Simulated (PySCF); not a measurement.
Input

```
{"job": {"kind": "nmr", "xc": "PBE0", "basis": "pcSseg-1"}, "charge": 0, "multiplicity": 1}
C      1.974076     0.044306    -0.465342
O      0.674545    -0.424878    -0.748378
C     -0.273609    -0.177204     0.254403
C     -1.548750    -0.956214    -0.086900
C     -0.617254     1.289551     0.367681
O     -0.327907     2.206835    -0.310093
F     -1.403616     1.494604     1.472587
H      2.009936     1.135656    -0.406655
H      2.596930    -0.292785    -1.290628
H      2.349171    -0.380944     0.473634
H      0.105599    -0.500123     1.241991
H     -1.914633    -0.640245    -1.060034
H     -2.311653    -0.783697     0.666742
H     -1.313511    -2.015336    -0.131174
```

Launched as:

```sh
OMP_NUM_THREADS=1 python probes_run.py task.json out
```

Geometry: GFN2-xTB.

These are results of PBE0/pcSseg-1, SCF density, gas phase, non-relativistic in PySCF 2.14.0, not measurements.

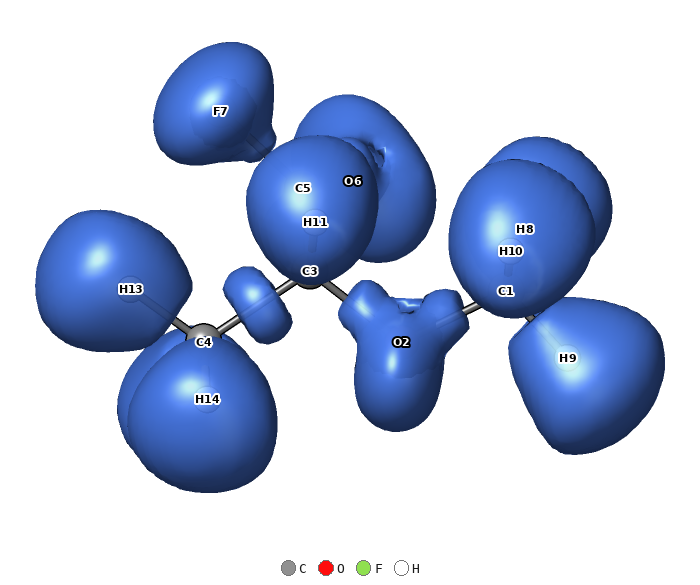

C$_{4}$H$_{7}$FO$_{2}$ (SMILES CO[C@H](C)C(=O)F). Isosurface of the ELF at 0.75 (blue), seen at an oblique angle. Only the valence region is drawn (cores and ρ < 0.01 e/Å³ removed).

Question: Describe the localisation domains.

Answer: At this value the surface marks out two regions between bonded C–C atoms (shared pairs), seven regions around hydrogen nuclei, one region on F in which the atom's valence shell and bonds are merged and two regions on O in which the atom's valence shell and bonds are merged.

Values along some short contacts:
C–O (1.18 Å): the ELF peaks at about 0.85 between the atoms: a short, multiple covalent bond. C–F (1.37 Å): the ELF peaks at about 0.80 between the atoms; a polar covalent bond.

The PBE0/pcSseg-1 NMR shielding run behind this (14 atoms in its input) needed 23 s (wall time) on one thread of Arm Neoverse V1, with a peak memory of 0.72 GiB. The host was shared with other jobs, which can slow a run.
